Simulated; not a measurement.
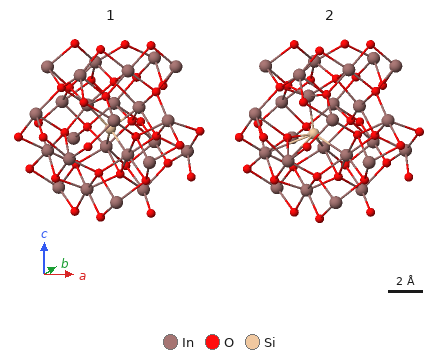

Two geometries of a defect cell of composition In32O47Si (cell charge −2), drawn at one scale. One is the start of a relaxation, the other its converged end. The picture is a ball-and-stick view of the atoms within 5.8 Å of the atom that moves most (axes of the cell of the calculation (origin shifted)), seen slightly off an axis.

Computed with DFT, PBEsol, PAW, plane waves. (plane-wave cutoff 420 eV; k-point mesh 1 × 1 × 1; mesh shifted by (0.25, 0.25, 0.25); no spin polarisation; atoms relaxed in a fixed cell; force threshold 0.03 eV/Å; at most 80 steps)

Which of the two is the end point?

Structure 2 is the relaxed one. After 13 geometry steps the energy has fallen by 4.332 eV per cell of the calculation. The largest force component goes from 3.5 to 0.0077 eV/Å. The largest move is that of the Si atom, 1.02 Å along [−3 −3 −1]. Largest moves by element: Si 1.02 Å, In 0.55 Å, O 0.42 Å. The cell doesn't change. Some distances before and after: O–Si 2.976 → 1.743 Å, In–Si 2.199 → 3.294 Å, In–Si 3.987 → 3.224 Å, In–Si 4.036 → 3.275 Å. New bonds form: O–Si (2.98 → 1.74 Å). Bonds break: In–Si (2.20 → 3.29 Å). Bond angles that change, for instance: O–In–Si 166.3° → 118.5°, O–In–Si 79.2° → 104.8°, O–In–O 113.6° → 136.7°. The run took 19 s on 1 × NVIDIA GB300 Max-Q with 8 threads of Arm Neoverse-V2, peak memory 2.1 GiB.

Limits of the set-up: the cell is charged, on a uniform background, and energies carry no finite-size correction.
